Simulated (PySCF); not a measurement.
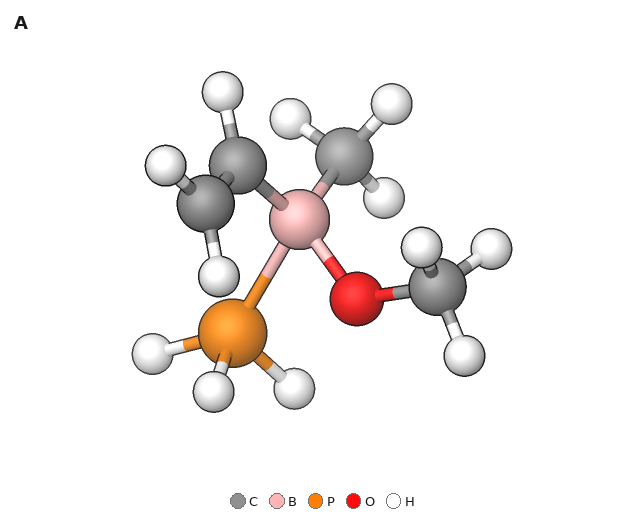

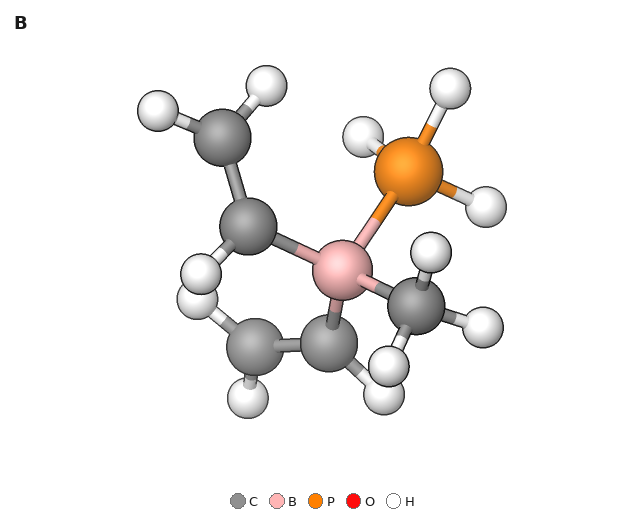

Two related species, optimised with GFN2-xTB; properties computed with PySCF 2.14.0. Both: charge 0, singlet.

> Identify both.

A is C4H12BOP (C=C[B@-](C)([PH3+])OC), B is C5H12BP (C=C[B-](C)([PH3+])C=C).

Compare them. With B3LYP/def2-SVPD: dipole moment (D), HOMO–LUMO gap (eV), HOMO energy (Kohn–Sham orbital) (eV), lowest vertical singlet excitation (eV), mean static polarisability (bohr³). With GFN2-xTB: mean P–B length (Å), mean P–H length (Å).

| quantity | A | B |
| --- | --- | --- |
| dipole moment (D) | 1.87 | 3.13 |
| HOMO–LUMO gap (eV) | 6.31 | 6.15 |
| HOMO energy (Kohn–Sham orbital) (eV) | −6.74 | −6.76 |
| lowest vertical singlet excitation (eV) | 5.27 | 5.32 |
| mean static polarisability (bohr³) | 97.5 | 105.0 |
| mean P–B length (Å) | 2.012 | 1.994 |
| mean P–H length (Å) | 1.382 | 1.385 |

Each is one conformer, and no frequency run is at hand to confirm it as a minimum.

The geometry is semi-empirical. Around B, P such bond lengths and angles can be off by a tenth of an ångström or more and by several degrees, and values that hang on the shape move with them.

Run times: of two timed runs behind this (TDDFT B3LYP/def2-SVPD; inputs of 19 atoms), the shorter needed 98 s of wall time and the longer 1.9 min, on one thread of Arm Neoverse N1. The hosts were shared with other jobs.
